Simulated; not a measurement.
# Cl2H5InO2: the cost of one run

Method: UKS PBE0-D4/def2-SVP.

### 1 Starting point

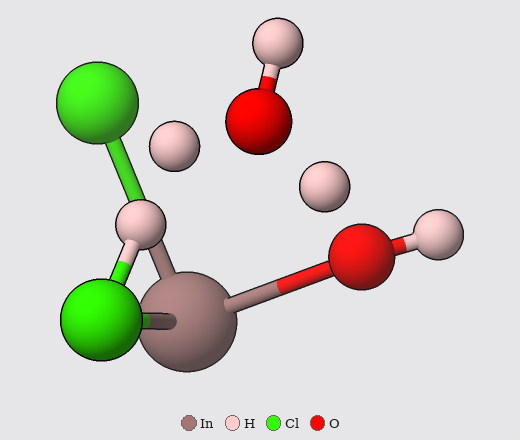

Start, viewed from a chosen angle; indium brown, hydrogen pink, chlorine green, oxygen red.

As a file:

```xyz
10

In    1.6708   -1.4827   -0.0336
H    -0.2011   -0.6576    0.9947
Cl   -1.0537   -1.9443   -0.4340
Cl    0.3732   -0.6353    2.2274
H     0.1068    1.0413   -0.3518
O     1.2840    0.8036   -0.7702
H    -0.8531   -0.3482    0.3109
O    -1.0613    0.8985    0.1499
H     1.4347    1.3642   -1.5282
H    -1.7003    0.9604   -0.5651
```

### 2 Pulling towards end A

Springs on the bonds that form and break draw the guess towards this end; the thresholds are loose.

input.yaml reads:

```yaml
crystal:
  periodic: [false, false, false]
  atoms:
    - { symbol: In, position_ang: [1.6708, -1.4827, -0.0336] }
    - { symbol: H, position_ang: [-0.2011, -0.6576, 0.9947] }
    - { symbol: Cl, position_ang: [-1.0537, -1.9443, -0.434] }
    - { symbol: Cl, position_ang: [0.3732, -0.6353, 2.2274] }
    - { symbol: H, position_ang: [0.1068, 1.0413, -0.3518] }
    - { symbol: O, position_ang: [1.284, 0.8036, -0.7702] }
    - { symbol: H, position_ang: [-0.8531, -0.3482, 0.3109] }
    - { symbol: O, position_ang: [-1.0613, 0.8985, 0.1499] }
    - { symbol: H, position_ang: [1.4347, 1.3642, -1.5282] }
    - { symbol: H, position_ang: [-1.7003, 0.9604, -0.5651] }
magnetization:
  spin_polarized: true
basis:
  gaussian: { orbitals: def2-SVP }
hamiltonian:
  xc: pbe0
  dispersion: d4
relax:
  f_tol: 0.15
  max_steps: 25
  restrain:
    - { distance: [0, 5], at: 3.38, k: 30.0 }
    - { distance: [4, 7], at: 2.27, k: 30.0 }
    - { distance: [6, 1], at: 1.92, k: 30.0 }
    - { distance: [0, 1], at: 1.73, k: 30.0 }
    - { distance: [4, 5], at: 0.97, k: 30.0 }
    - { distance: [6, 7], at: 0.97, k: 30.0 }
```

Command:

```
$ dft run input.yaml --threads 4 --pin off --max-ram 5120MiB --backend cpu --events-out ev --progress --plain --runs-dir out
```

What time and memory should one allow on 4 threads of Arm Neoverse N1, shared host?

About 59 s, with a peak of 0.47 GiB.
